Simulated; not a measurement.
Input

```
crystal:
  periodic: [false, false, false]
  atoms:
    - { symbol: Ge, position_ang: [0.0, 0.0, 0.0] }
    - { symbol: Cl, position_ang: [0.0, 0.0, 2.22] }
    - { symbol: H, position_ang: [1.4616, 0.0, -0.5162] }
    - { symbol: F, position_ang: [-0.7913, 1.3709, -0.5594] }
    - { symbol: Cl, position_ang: [-1.0456, -1.8115, -0.7393] }
basis:
  gaussian: { orbitals: def2-SVP }
hamiltonian:
  xc: revpbe
relax:
  f_tol: 0.02
  max_steps: 40
output:
  orbitals: {}
```

Command:

```sh
dft run input.yaml --threads 2 --pin off --max-ram 3072MiB --backend cpu --events-out ev --progress --plain --runs-dir out
```

The fields are those of the run's last geometry, not of the input's.

These are results of an electronic-structure code, RKS revPBE/def2-SVP, not measurements.

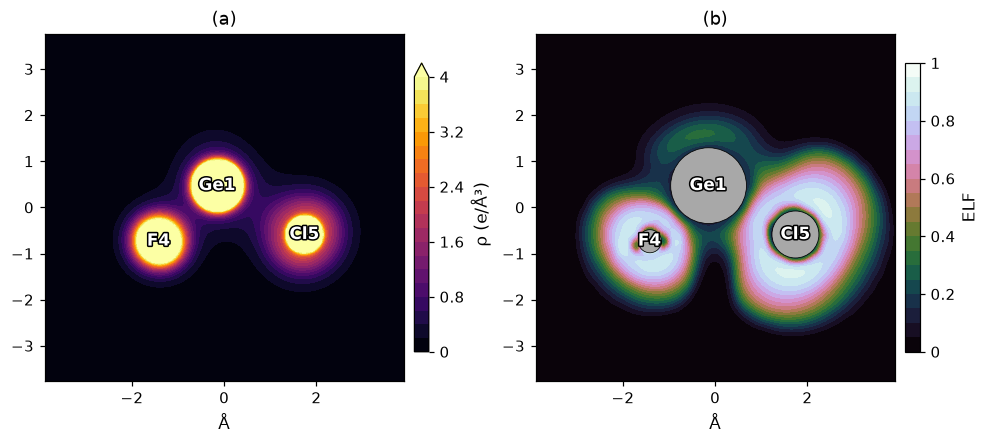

Cl2FGeH. (a) total electron density; (b) ELF on the plane of atoms F4, Ge1 and Cl5. Grey discs cover the atomic cores in the ELF map.

Read the bonding off the picture.

Answer. The section cuts through Ge, F and Cl sites.
Ge–F (1.75 Å): ρ at the midpoint is about 0.89 e/Å³; the ELF peaks at about 0.80 in the valence shell of F, 0.5 Å from its nucleus, and is about 0.25 at the midpoint.
Ge–Cl (2.16 Å): ρ at the midpoint is about 0.72 e/Å³; the ELF peaks at about 0.80 in the valence shell of Cl, 0.8 Å from its nucleus, and is about 0.65 at the midpoint.
The ELF also peaks beside Cl5 and F4, away from the bonds: lone-pair regions.

Timing: the revPBE/def2-SVP relaxation behind this (5 atoms in its input) needed 6.7 s of wall time on 2 threads of Arm Neoverse V1, with a peak memory of 0.13 GiB. The host was shared with other jobs. The program was a development build.
